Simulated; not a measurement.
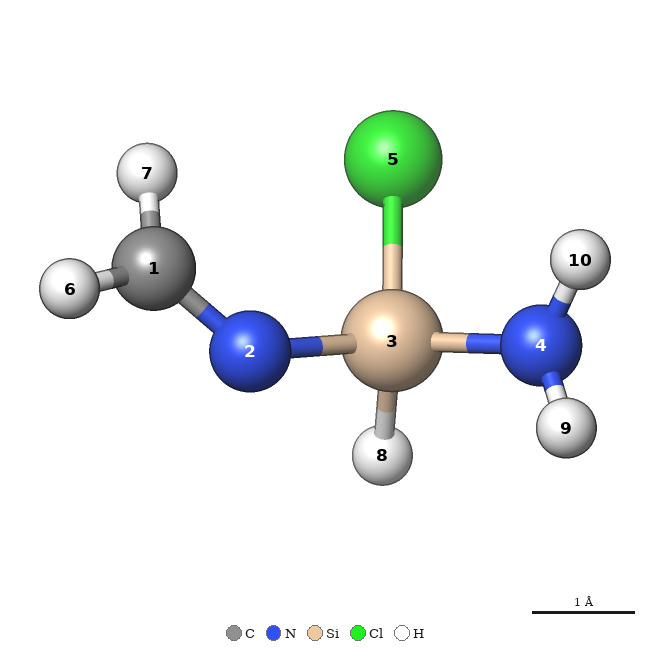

Orthographic view with a scale bar. Computed geometry: PBE0-D4/def2-TZVP optimisation. No frequency run is at hand to confirm it as a minimum.

Reconstruct the coordinates (Å) as seen: x to the right, y up, z towards the viewer, origin at the mean of the atomic positions.

```xyz
10
CH5ClN2Si
C   -1.91   0.38   0.52
N   -0.96  -0.44   0.42
Si   0.44  -0.33  -0.60
N    1.90  -0.38   0.26
Cl   0.45   1.45  -1.65
H   -2.74   0.18   1.21
H   -1.97   1.32  -0.05
H    0.34  -1.46  -1.54
H    2.15  -1.19   0.80
H    2.29   0.47   0.64
```

Timing: a run of the PBE0-D4/def2-TZVP relaxation behind this (10 atoms in its input) took 68 s of wall time on 4 threads of Arm Neoverse V2. The host was shared, and the program was a development build.
